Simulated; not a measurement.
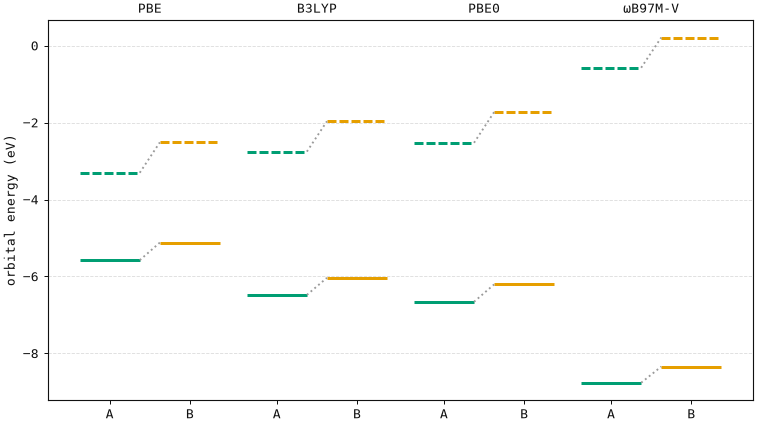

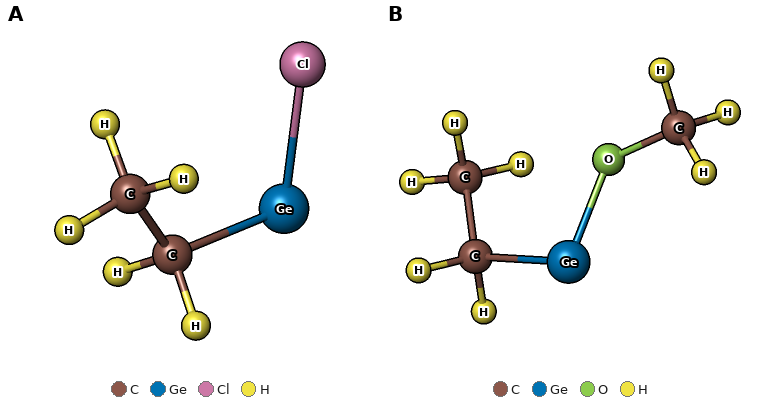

One change: A, C₂H₅ClGe (SMILES C[CH2][Ge][Cl]), becomes B, C₃H₈GeO (SMILES C[CH2][Ge][O]C). Cl on Ge is replaced by CH₃O (bound through O). HOMO (solid) and LUMO (dashed) computed in def2-TZVPP at PBE0-D4/def2-TZVP geometries, both minima by their frequencies, gas phase. Empty levels above zero depend strongly on the basis.

### What does the change do to HOMO and LUMO?

PBE: the HOMO rises by 0.46 eV, the LUMO rises by 0.79 eV, and the separation goes from 2.27 to 2.61 eV. B3LYP: the HOMO rises by 0.45 eV, the LUMO rises by 0.79 eV, and the separation goes from 3.73 to 4.07 eV. PBE0: the HOMO rises by 0.45 eV, the LUMO rises by 0.80 eV, and the separation goes from 4.13 to 4.48 eV. ωB97M-V: the HOMO rises by 0.42 eV, the LUMO rises by 0.79 eV, and the separation goes from 8.19 to 8.55 eV.

### Do the functionals agree on the effect?

They agree on the direction for both levels; the HOMO shift lies between 0.42 and 0.46 eV and the LUMO shift between 0.79 and 0.80 eV, while the separations themselves differ by up to 5.9 eV between functionals.

Caveats: one conformer of each flexible molecule.
